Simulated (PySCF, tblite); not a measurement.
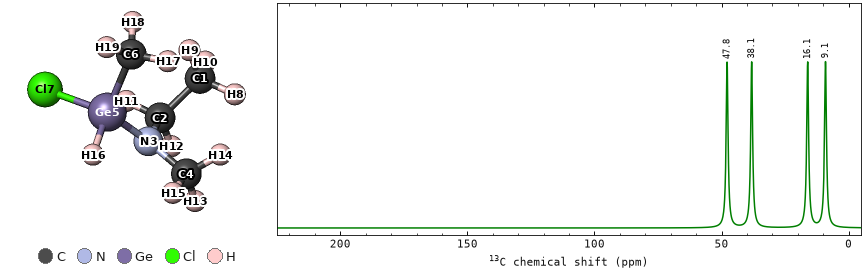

Spectrum and numbered structure of C₄H₁₂ClGeN, SMILES CC[N](C)[Ge@@H]([CH3])[Cl], singlet. GIAO shifts, PBE0/pcSseg-1, PySCF 2.14.0, at a GFN2-xTB geometry (a minimum by its frequencies), against TMS for ¹³C computed at the same level. Gas phase, fully decoupled, line heights follow the number of nuclei, widths are arbitrary (no quadrupolar broadening); values of one conformer, averaged over methyl-type rotors and exact or near symmetry; other conformers aren't averaged in.

Which atoms give which ¹³C line?

Answer.
| δ (ppm) | nuclei | atoms |
| --- | --- | --- |
| 47.8 | 1 | C2 |
| 38.1 | 1 | C4 |
| 16.1 | 1 | C1 |
| 9.1 | 1 | C6 |

Known limits of this run: the tight-binding geometry is rougher than a DFT one and adds to the error; relativity, spin-orbit coupling included, is left out, which matters for Ge nuclei and their neighbours.

Time and hardware (inputs of 19 atoms): 74 s, on one thread of Intel Xeon at 2.7 GHz. The hosts were shared, so the times are rough.
